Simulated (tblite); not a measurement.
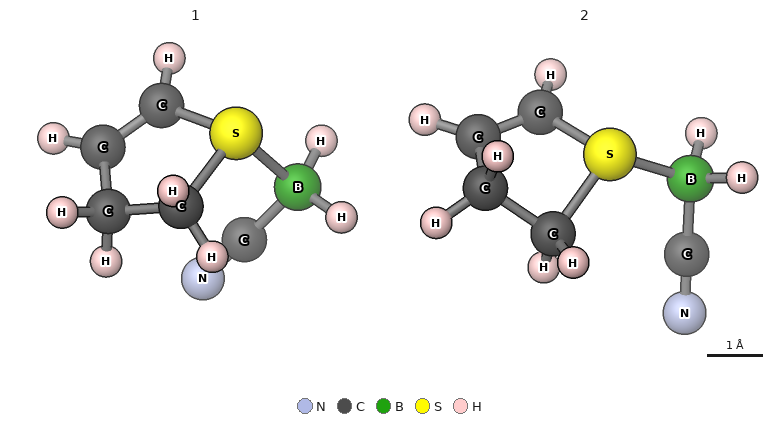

Two geometries of C5H8BNS, drawn at one scale. One is the start of a relaxation, the other its converged end. A ball-and-stick model, seen at a tilt.

All numbers below come from tblite, GFN2-xTB geometry optimisation, gas phase. 

**Which of the two is the end point?**

Structure 1 is the relaxed one. The largest moves after the best rigid fit, 1.83 Å, are those of N and H atoms. Largest moves by element: N 1.83 Å, H 1.81 Å, C 1.03 Å, S 0.52 Å, B 0.21 Å. Among the contacts that change: B–S 1.830 → 1.999 Å, C–H 1.126 → 1.092 Å, C–C 1.465 → 1.494 Å, B–C 1.512 → 1.539 Å. Among the angles between lasting bonds that change: S–C–C 93.6° → 108.2°, B–S–C 112.9° → 101.3°, C–B–S 113.8° → 104.8°. Groups turn about C–C by about 65°, C–S by about 60°, C–C by about 45°. After 121 geometry steps the energy has fallen by 83.5 kJ/mol.

Run time: the GFN2-xTB geometry optimisation behind this (16 atoms in its input) needed 2.7 s of wall time on one thread of Intel Xeon at 2.5 GHz, with a peak memory of 0.18 GiB. The host was shared with other jobs, which can slow a run.
